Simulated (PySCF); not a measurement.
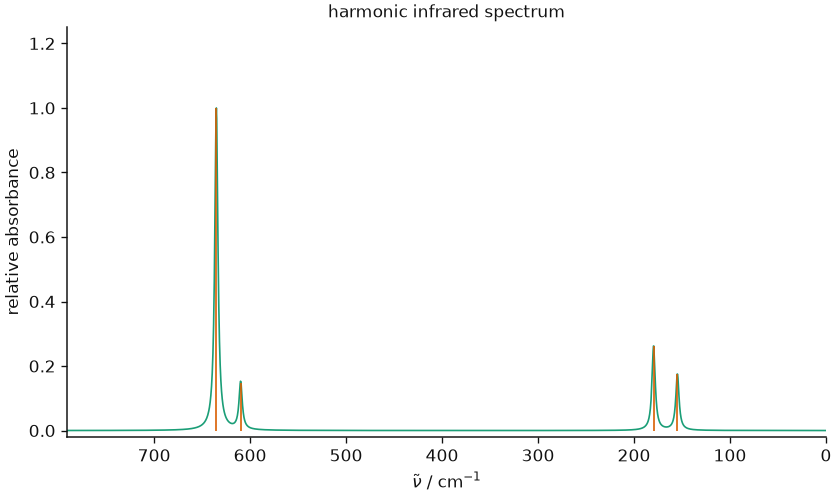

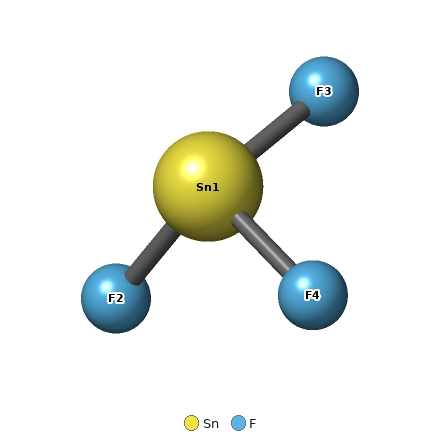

Infrared spectrum of SnF₃, doublet (point group C3v). Unscaled harmonic wavenumbers and double-harmonic intensities, PBE0/def2-SVP (ECP) in PySCF, isolated molecule. The structure is the lowest of the points that a search from trigonal pyramidal, trigonal planar and T-shaped starts found. Degenerate modes count as one line, with their intensities summed. Lorentzian lines of 4 cm⁻¹ full width. Close modes add up in the curve.

**List the modes.**

```
 cm⁻¹  km/mol  symmetry
154.8    22.9    e (×2)
179.5    34.5        a1
609.9    19.3        a1
635.2   131.1    e (×2)
```

Known limits of this run: spin-orbit coupling is left out, and with Sn it can shift these values; double-zeta basis on some or all atoms.

Cost: one of the runs behind this, made with PySCF (4 atoms in its input), took 46 s of wall time on 2 threads of Arm Neoverse N1. The host was shared with other jobs, which can slow a run.
